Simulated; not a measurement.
**Single-point calculation, with input and output: NaF**

- system: NaF (Fm-3m, 2 atoms in the cell)
- method: DFT LDA, scalar-relativistic, plane waves, PAW, no spin polarisation

It belongs to a series of runs on one base structure; here: volume × 0.950 of the coarse rest volume.

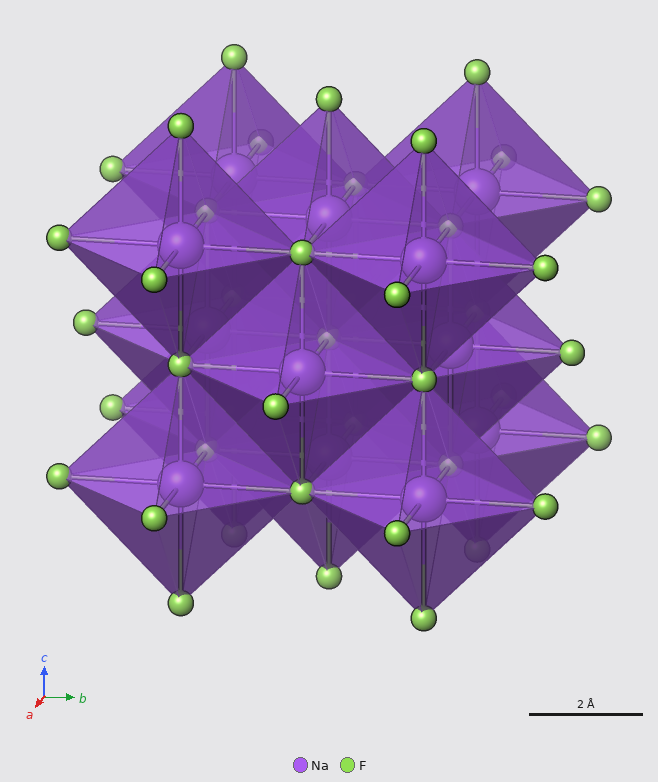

*The structure (polyhedral view of the cell 4 times as large as that of the calculation, set on its symmetry axes, seen slightly off an axis; polyhedra are completed across the faces of the cell).*

### Input
```yaml
crystal:
  lattice:
    - [0.0, 2.2111, 2.2111]
    - [2.2111, 0.0, 2.2111]
    - [2.2111, 2.2111, 0.0]
  atoms:
    - { symbol: Na, position: [0.0, 0.0, 0.0] }
    - { symbol: F, position: [0.5, 0.5, 0.5] }
basis:
  ecutwfc: 420
kpoints:
  mp_grid: { grid: [10, 10, 10] }
hamiltonian:
  xc: lda
scf:
  occupations: { method: gaussian, width: 0.02 }
output:
  forces: true
  stress: true
  eigenvalues: true
```

Launch command:
```bash
dft run input.yaml --threads 1 --pin off --max-ram 1228MiB --backend cpu --events-out ev --progress --plain --runs-dir out
```

### What the program printed
```
Engine: dft, aarch64-unknown-linux-gnu
Pseudopotentials: kind: paw
Pseudopotential: Na, paw, valence charge 9, recommended cutoff 420 eV (normal), Na.paw
Pseudopotential: F, paw, valence charge 7, recommended cutoff 420 eV (normal), F.paw
Functional definition: SPW92
  exchange = slater_x
  correlation = pw_c
Crystal: 2 atoms, lattice volume = 21.620 Å³
Basis set: ecut = 420 eV, 411 PW (Γ)
Bands: 12, of which v1, the nominal top of the filled ones, is band 8 counted from 1 (7 counted from 0)
Symmetry: 48 space group operations
Space group: Fm-3m (ITA 225), of the structure as read, at distance tolerance 2.8e-5 Å
k-points: 47 of 1000
Non-local potential: Na, projectors of the file, l = 0: 3, l = 1: 2, l = 2: 1
Non-local potential: F, projectors of the file, l = 0: 2, l = 1: 2, l = 2: 1
PAW form: soft (Blöchl's): semilocal exchange-correlation on the pseudo side does not see the compensation charge
PAW frozen core: Na, regenerated for the run's functional, and the local potential with it (the file was generated under x = pbe(κ = 0.804, μ = 0.2195149727645171), c = pbe(β = 0.06672455060314922))
PAW frozen core: F, regenerated for the run's functional, and the local potential with it (the file was generated under x = pbe(κ = 0.804, μ = 0.2195149727645171), c = pbe(β = 0.06672455060314922))
PAW one-centre angular grid: Na, 110 points (default); XC on 64 Gauss nodes
PAW one-centre angular grid: F, 110 points (default); XC on 64 Gauss nodes
Initial density: superposition of atomic densities (neutral atoms: chi_scale 0, normalization atom), corrected by the library's trained network
Initial wavefunctions: pseudopotential atomic-orbital guess
Functional: x = slater, c = lda
SCF iter   1: F=—  HF=-2263.104222 eV  |F-HF|=—  |Δ(HF+E_count)|=         —  Δρ=2.13e-2  dr2=6.60e-2  ethr=1.77e-3  ⟨swp⟩=5.9  Hψ=3172  notcnv=0
preconditioner: auto → none  [insulator: Δε(μ)=6.506 eV  Ē_g=26.857 eV  σ=0.020 eV  W_gap=1.00  n_scr=8 (ndim 8)  ℏωp=29.9 eV  f_vac=0.067  D(μ)=0.00/eV (n_scr^D=0)  ε∞_Penn≈2.2]
SCF iter   2: F=—  HF=-2263.082358 eV  |F-HF|=—  |Δ(HF+E_count)|=   2.19e-2  Δρ=9.94e-3  dr2=9.39e-3  ethr=4.12e-4  ⟨swp⟩=2.0  Hψ=1282  notcnv=0
SCF iter   3: F=—  HF=-2263.079226 eV  |F-HF|=—  |Δ(HF+E_count)|=   3.13e-3  Δρ=1.56e-3  dr2=3.70e-4  ethr=5.87e-5  ⟨swp⟩=2.0  Hψ=892  notcnv=0
SCF iter   4: F=—  HF=-2263.079094 eV  |F-HF|=—  |Δ(HF+E_count)|=   1.32e-4  Δρ=5.31e-4  dr2=1.95e-5  ethr=2.31e-6  ⟨swp⟩=2.1  Hψ=928  notcnv=0
SCF iter   5: F=—  HF=-2263.079086 eV  |F-HF|=—  |Δ(HF+E_count)|=   7.69e-6  Δρ=3.99e-5  dr2=2.56e-7  ethr=1.22e-7  ⟨swp⟩=2.2  Hψ=713  notcnv=0
SCF iter   6: F=-2263.079086 eV  HF=-2263.079086 eV  |F-HF|=2.38e-9  |Δ(HF+E_count)|=   4.56e-8  Δρ=4.87e-6  dr2=2.64e-9  ethr=6.25e-10  ⟨swp⟩=4.9  Hψ=2369  notcnv=0
SCF 1 converged in 6 iterations: F = -2263.079086 eV  dr2 = 2.64e-9
  greatest PAW one-centre occupation: 0.999 electrons in one spin orbital (limit 2), on the Na atom at site 0 (counted from 0), in its partial waves of l = 0
```

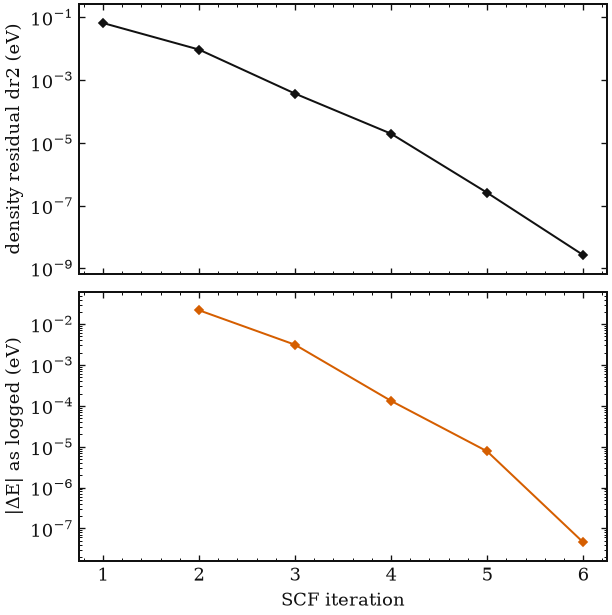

*Convergence of the self-consistent field: density residual dr2 and size of the energy change against the SCF iteration.*

The residual falls at every step.

```
SCF converged after 6 iterations
Free energy (F): -2263.079086 eV
Harris-Foulkes:  -2263.079086 eV  (|F-HF|=2.38e-9)
Internal energy: -2263.079086 eV  (E = F + TS)
E sigma→0 (E₀):  -2263.079086 eV
Fermi energy:    5.113842 eV
--- Per-component energies (eV) ---
  E_band       = -217.542873
  E_kinetic    = 328.701045
  E_local      = -1602.793019  (includes V_loc(G=0)·N_el)
  E_nonlocal   = 192.866050
  E_hartree    = 561.753231
  E_xc         = -117.651915
  E_vxc        = -152.591877  (∫ρ·V_xc dr)
  E_paw        = -432.255536  (= ΣΔE_a)
  E_vpaw       = -107.231701  (= ΣTr[D̂ρ^β])
  E_aug_tail   = 0.001641  (compensation charges beyond the density's cutoff)
  E_ewald      = -1193.954724
  E_core_change = 0.254142  (= ΣΔE_core)
  E_smearing   = -0.000000  (= −TS)
  E_closure    = -0.000000  (closes the sum)
  Σ components = -2263.079086   (vs F -2263.079086, Δ=0.00e0)
--- Forces (eV/Å), atoms counted from 1 ---
  atom   1  Na    -0.00000000     0.00000000     0.00000000
  atom   2  F      0.00000000     0.00000000     0.00000000
  max |Σ_I F_I| component: 4.36e-29 eV/Å
--- Stress (GPa, compression-positive) ---
        3.750030       0.000000      -0.000000
        0.000000       3.750030       0.000000
        0.000000       0.000000       3.750030
  P = ⅓ Tr σ = 3.7500 GPa (37.500 kbar)
--- Band table (eV; the first three rows and the last of 47) ---
  k-point 0: bands = ["-44.2569", "-17.3146", "-16.6887", "-16.6887", "-16.6887", "1.7182", "1.7182", "1.7182", "8.5094", "21.2471", "21.2471", "21.2471"]
  k-point 1: bands = ["-44.2542", "-17.4522", "-16.6905", "-16.6905", "-16.5328", "1.4711", "1.6838", "1.6838", "8.9075", "19.9021", "21.4430", "21.4430"]
  k-point 2: bands = ["-44.2472", "-17.6829", "-16.6950", "-16.6950", "-16.2532", "0.9066", "1.5953", "1.5953", "9.9110", "18.1128", "21.9559", "21.9559"]
  k-point 46: bands = ["-44.2202", "-17.4596", "-16.8783", "-16.8311", "-16.2079", "0.4855", "0.8109", "1.0103", "15.3537", "15.5437", "17.8709", "20.3403"]
```

### Summary

```tsv
quantity	value
outcome	converged
space group (tolerance 0.01 Å)	Fm-3m (225)
electrons treated	16
free energy	−2263.0791 eV
Fermi energy	5.114 eV
gap on the k-point mesh	6.79 eV
pressure	3.75 GPa
largest force (length of the vector)	under 0.001 eV/Å
hardware	1 thread of Arm Neoverse N1, 98 GiB of memory available, shared host
wall time	1.6 s
peak memory	0.25 GiB
```
